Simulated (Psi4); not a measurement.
**C4H7ClO (2-chloroethyl vinyl ether) at B3LYP/6-31G(d) (Cartesian functions)**

What is the vertical singlet–triplet gap of C4H7ClO (2-chloroethyl vinyl ether) at B3LYP/6-31G* (Cartesian functions)? 

The results are computed with Psi4 1.11.

1 further run of the same task is left out (set aside as unsound or not needed).

## (1) Starting point

C4H7ClO has 13 atoms, charge 0, and is taken as a singlet. As SMILES, `C=COCCCl`. Geometry: relaxed at PBE0-D4/def2-TZVP. This is one conformer, not always the lowest.

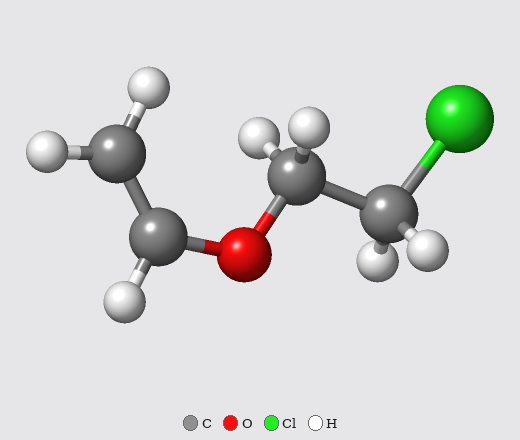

Viewed from a chosen angle; carbon grey, oxygen red, chlorine green, hydrogen white.

## (2) The energy at B3LYP/6-31G(d) (Cartesian functions)

calc.py reads:

```python
import psi4

psi4.set_memory('2200 MB')
psi4.set_num_threads(1)
psi4.set_output_file('c4h7clo.out', False)

molecule = psi4.geometry("""
0 1
C      4.07035669    -0.45037843     1.07158810
C      2.87072075     1.48660975     0.01729099
O      0.40339984     1.65320800    -0.58919771
C     -1.10437484    -0.47498266    -0.04678962
C     -3.75235358     0.16544552    -0.88552566
Cl    -5.78481072    -2.43236098    -0.26524196
H      6.07220026    -0.27862122     1.43855401
H      3.15623947    -2.20302382     1.58929747
H      3.83750464     3.22328695    -0.48186126
H     -1.06665591    -0.89230978     1.98179358
H     -0.40364550    -2.13824401    -1.06332999
H     -4.48101307     1.79384142     0.13972635
H     -3.81758692     0.54751035    -2.90628540
units bohr
symmetry c1
""")

options = {'basis': '6-31G*', 'puream': False, 'e_convergence': 1e-09, 'd_convergence': 1e-08, 'scf_type': 'pk', 'dft_radial_points': 99, 'dft_spherical_points': 590}
psi4.set_options(options)

result, w = psi4.energy("B3LYP", molecule=molecule, return_wfn=True)
psi4.oeprop(w, "DIPOLE", "LOWDIN_CHARGES", "QUADRUPOLE", title="B3LYP")
print(f'total energy {result:.8f} hartree = {result * 27.211386:.5f} eV')
for k, v in sorted(psi4.core.scalar_variables().items()):
    print(f'{k:45s} {v:18.10f}')
```

On the command line:

```bash
$ python calc.py
```

c4h7clo.out:

```text
[...]
  Running in c1 symmetry.
[...]
  Nuclear repulsion =  277.781626127264133
[...]
  Multiplicity = 1
[...]
  Nalpha       = 28
  Nbeta        = 28
[...]
    Number of basis functions: 108
[...]
   @RKS iter   1:  -691.74382991739958   -2.45096e-01   6.80951e-03 DIIS/ADIIS
[...]
   @RKS iter  12:  -692.02468897979668   -2.72848e-12   4.38203e-09 DIIS
[...]
    Orbital Energies [Eh]
    ---------------------
    Doubly Occupied:
       1A   -101.541790     2A    -19.188975     3A    -10.254311
       4A    -10.251293     5A    -10.243957     6A    -10.172574
       7A     -9.458899     8A     -7.222853     9A     -7.212987
      10A     -7.212800    11A     -1.081786    12A     -0.872796
      13A     -0.776683    14A     -0.729982    15A     -0.644960
      16A     -0.581655    17A     -0.515615    18A     -0.511723
      19A     -0.484182    20A     -0.431231    21A     -0.425218
      22A     -0.417348    23A     -0.384795    24A     -0.348784
      25A     -0.347585    26A     -0.305693    27A     -0.302739
      28A     -0.235242
[...]
  @RKS Final Energy:  -692.02468897979668
   => Energetics <=
    Nuclear Repulsion Energy =            277.7816261272641327
    One-Electron Energy =               -1499.9907661042334439
    Two-Electron Energy =                 579.5678388250560147
    DFT Exchange-Correlation Energy =     -49.3833878278833964
    Empirical Dispersion Energy =           0.0000000000000000
    VV10 Nonlocal Energy =                  0.0000000000000000
    Total Energy =                       -692.0246889797966787
[...]
 Multipole Moments:
 ------------------------------------------------------------------------------------
     Multipole            Electronic (a.u.)      Nuclear  (a.u.)        Total (a.u.)
 ------------------------------------------------------------------------------------
 L = 1.  Multiply by 2.5417464519 to convert [e a0] to [Debye]
 Dipole X            :         -8.7861034            9.1640743            0.3779710
 Dipole Y            :         -2.3217609            2.6145007            0.2927398
 Dipole Z            :         -0.9651008            0.9278683           -0.0372325
 Magnitude           :                                                    0.4795257
 L = 2.  Multiply by 1.3450342976 to convert [e a0^2] to [Debye ang]
 Quadrupole XX       :       -830.8080480          797.5291028          -33.2789452
 Quadrupole XY       :       -222.1360528          220.8231327           -1.3129201
[...]
```

On the terminal:

```text
total energy -692.02468898 hartree = -18830.95093 eV
CURRENT ENERGY                                   -692.0246889798
CURRENT REFERENCE ENERGY                         -692.0246889798
DD SOLVATION ENERGY                                 0.0000000000
DFT FUNCTIONAL TOTAL ENERGY                      -692.0246889798
DFT TOTAL ENERGY                                 -692.0246889798
DFT VV10 ENERGY                                     0.0000000000
DFT XC ENERGY                                     -49.3833878279
GRID ELECTRONS ALPHA                               27.9999990043
GRID ELECTRONS BETA                                27.9999990043
GRID ELECTRONS TOTAL                               55.9999980087
NUCLEAR REPULSION ENERGY                          277.7816261273
ONE-ELECTRON ENERGY                             -1499.9907661042
PCM POLARIZATION ENERGY                             0.0000000000
PE ENERGY                                           0.0000000000
SCF ITERATION ENERGY                             -692.0246889798
SCF ITERATIONS                                     12.0000000000
SCF TOTAL ENERGY                                 -692.0246889798
TWO-ELECTRON ENERGY                               579.5678388251
XC GRID RADIAL POINTS                              99.0000000000
XC GRID SPHERICAL POINTS                          590.0000000000
XC GRID TOTAL POINTS                           704542.0000000000
```

Wall time 34 s (1 thread of AMD EPYC 7R43 (Zen 3), shared host); peak memory 0.94 GiB.

## (3) The triplet: energy and gradient at UB3LYP/6-31G(d) (Cartesian functions)

job.py reads:

```python
import psi4

psi4.set_memory('2200 MB')
psi4.set_num_threads(1)
psi4.core.set_output_file('output.dat', False)

molecule = psi4.geometry("""
0 3
C
C 1 1.328497
O 2 1.347404 1 127.84684
C 3 1.409717 2 116.59487 1 0.01267
C 4 1.508426 3 106.64119 2 179.9778
Cl 5 1.776037 4 109.52812 3 179.9999
H 1 1.08081 2 118.61499 3 -179.98607
H 1 1.08131 7 117.71493 2 -179.98633
H 2 1.084474 1 122.05259 7 -0.00141
H 4 1.096142 3 110.4899 2 59.84273
H 4 1.096153 10 108.22001 3 121.09469
H 5 1.08884 4 111.11007 10 59.13502
H 5 1.088833 12 109.34007 4 -123.0001
symmetry c1
no_reorient
no_com
""")

psi4.set_options({
    'reference': 'uks',
    'puream': False,
    'e_convergence': 1e-09,
    'd_convergence': 1e-08,
    'scf_type': 'pk',
    'dft_radial_points': 99,
    'dft_spherical_points': 590,
    'maxiter': 100,
})

e, wfn = psi4.gradient('b3lyp/6-31G*', return_wfn=True)
psi4.oeprop(wfn, 'MULLIKEN_CHARGES', 'DIPOLE', 'LOWDIN_CHARGES')
print('gradient / Eh bohr^-1')
print(e.np.round(6))
print(f'energy = {wfn.energy():.10f} Eh')
for k, v in sorted(psi4.core.scalar_variables().items()):
    print(f'{k:45s} {v:18.10f}')
```

On the command line:

```bash
$ python job.py
```

output.dat (excerpt; [...] marks lines left out):

```text
[...]
  Running in c1 symmetry.
[...]
  Nuclear repulsion =  277.781619639484916
[...]
  Multiplicity = 3
[...]
  Nalpha       = 29
  Nbeta        = 27
[...]
    Number of basis functions: 108
[...]
   @UKS iter   1:  -691.04752736141984    4.51207e-01   9.21090e-03 DIIS/ADIIS
[...]
   @UKS iter  16:  -691.85560308007325   -1.36424e-12   4.59128e-09 DIIS
[...]
   @S^2 Observed:                2.006339613E+00
[...]
  @UKS Final Energy:  -691.85560308007325
   => Energetics <=
    Nuclear Repulsion Energy =            277.7816196394849158
    One-Electron Energy =               -1499.7372025305053285
    Two-Electron Energy =                 579.5236153062635367
    DFT Exchange-Correlation Energy =     -49.4236354953163755
    Empirical Dispersion Energy =           0.0000000000000000
    VV10 Nonlocal Energy =                  0.0000000000000000
    Total Energy =                       -691.8556030800732515
[...]
  -Total Gradient:
     Atom            X                  Y                   Z
    ------   -----------------  -----------------  -----------------
       1        0.000001188284     0.008073797426     0.187777588894
       2        0.000012730920    -0.040097380705    -0.188208509264
       3       -0.000002335479     0.014603771913    -0.005644626267
       4        0.000004242286     0.005017860798     0.004912670026
       5       -0.000008646380    -0.003839494252    -0.006287661940
       6       -0.000002232685     0.013441429665     0.004515495765
       7       -0.000002986606     0.000853824009     0.003358351397
       8       -0.000000464031    -0.001842490608     0.003614263421
       9       -0.000002259024     0.001817826092    -0.000660290025
      10       -0.000741521555     0.002097184377    -0.000205417359
      11        0.000738373113     0.002086380789    -0.000201342473
      12       -0.001103115074    -0.001107899064    -0.001478820844
[...]
```

Standard output:

```text
gradient / Eh bohr^-1
[[ 1.00000e-06  8.07400e-03  1.87778e-01]
 [ 1.30000e-05 -4.00970e-02 -1.88209e-01]
 [-2.00000e-06  1.46040e-02 -5.64500e-03]
 [ 4.00000e-06  5.01800e-03  4.91300e-03]
 [-9.00000e-06 -3.83900e-03 -6.28800e-03]
 [-2.00000e-06  1.34410e-02  4.51500e-03]
 [-3.00000e-06  8.54000e-04  3.35800e-03]
 [-0.00000e+00 -1.84200e-03  3.61400e-03]
 [-2.00000e-06  1.81800e-03 -6.60000e-04]
 [-7.42000e-04  2.09700e-03 -2.05000e-04]
 [ 7.38000e-04  2.08600e-03 -2.01000e-04]
 [-1.10300e-03 -1.10800e-03 -1.47900e-03]
 [ 1.10700e-03 -1.10700e-03 -1.48200e-03]]
energy = -691.8556030801 Eh
CURRENT ENERGY                                   -691.8556030801
CURRENT REFERENCE ENERGY                         -691.8556030801
DD SOLVATION ENERGY                                 0.0000000000
DFT FUNCTIONAL TOTAL ENERGY                      -691.8556030801
DFT TOTAL ENERGY                                 -691.8556030801
DFT VV10 ENERGY                                     0.0000000000
DFT XC ENERGY                                     -49.4236354953
GRID ELECTRONS ALPHA                               28.9999991178
GRID ELECTRONS BETA                                26.9999990295
GRID ELECTRONS TOTAL                               55.9999981473
NUCLEAR REPULSION ENERGY                          277.7816196395
ONE-ELECTRON ENERGY                             -1499.7372025305
PCM POLARIZATION ENERGY                             0.0000000000
PE ENERGY                                           0.0000000000
SCF ITERATION ENERGY                             -691.8556030801
SCF ITERATIONS                                     16.0000000000
SCF TOTAL ENERGY                                 -691.8556030801
TWO-ELECTRON ENERGY                               579.5236153063
XC GRID RADIAL POINTS                              99.0000000000
XC GRID SPHERICAL POINTS                          590.0000000000
XC GRID TOTAL POINTS                           704546.0000000000
```

Run time: 91 s. Hardware: 1 thread of AMD EPYC 7R43 (Zen 3), shared host; peak memory 0.94 GiB.

## (4) Results

Level: B3LYP/6-31G* (Cartesian functions).

| quantity | value |
| --- | --- |
| singlet: total energy | -692.02469 Eh |
| singlet: dipole moment | 1.22 D |
| singlet: HOMO energy | -6.40 eV |
| singlet: LUMO energy | 0.78 eV |
| singlet: HOMO–LUMO gap | 7.19 eV |
| triplet: total energy | -691.85560 Eh |
| triplet: dipole moment | 0.81 D |
| triplet: HOMO energy (highest over α and β) | -1.83 eV |
| triplet: ⟨S²⟩ | 2.006 |
| triplet: largest force on an atom | 9.895 eV/Å |
| vertical energy of the triplet above the singlet | 4.601 eV |

In words: At this shape the triplet lies 4.60 eV (106 kcal/mol) above the singlet.
